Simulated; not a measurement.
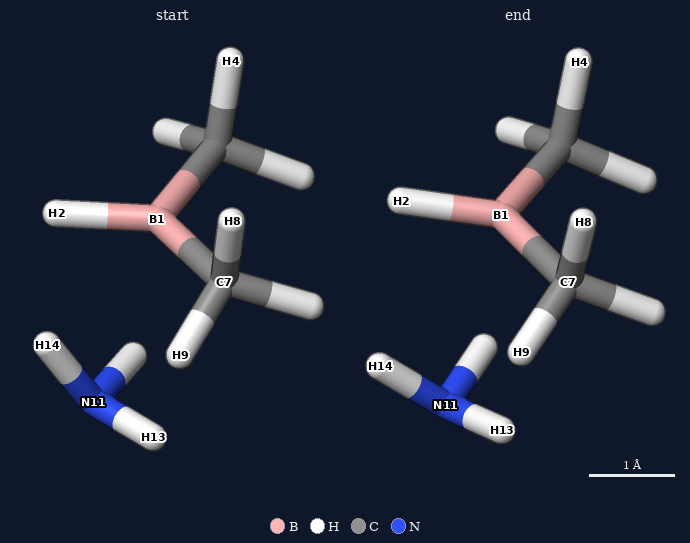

The structure of C2H10BN before (left) and after (right) a relaxation, at one scale.

The picture is a stick view, seen from a free direction.

The run was meant to prepare an end point of a later path (reaction) calculation, from a guessed geometry; whether the relaxed structure still is that end point isn't judged here.

Theory: RKS B3LYP-D4/6-31G* in the program. (no spin polarisation; force threshold 0.03 eV/Å; at most 50 steps)

**What changed between the two?**

Over 4 accepted moves (6 points after the start) the energy falls by 1.35 kcal/mol. Largest force component: 0.87 eV/Å at the start, 0.022 eV/Å at the end. The line search rejected the trial steps at points 2, 4 of the run, counted from 0. An H atom moves most after the best rigid fit: 0.33 Å. Largest moves by element: H 0.33 Å, N 0.11 Å, B 0.06 Å, C 0.01 Å. Near-neighbour distances that change, for instance: H–N 1.037 → 1.017 Å, B–H 1.197 → 1.204 Å. The run took 29 s on 1 thread of Arm Neoverse V1, on a shared host, peak memory 0.16 GiB.
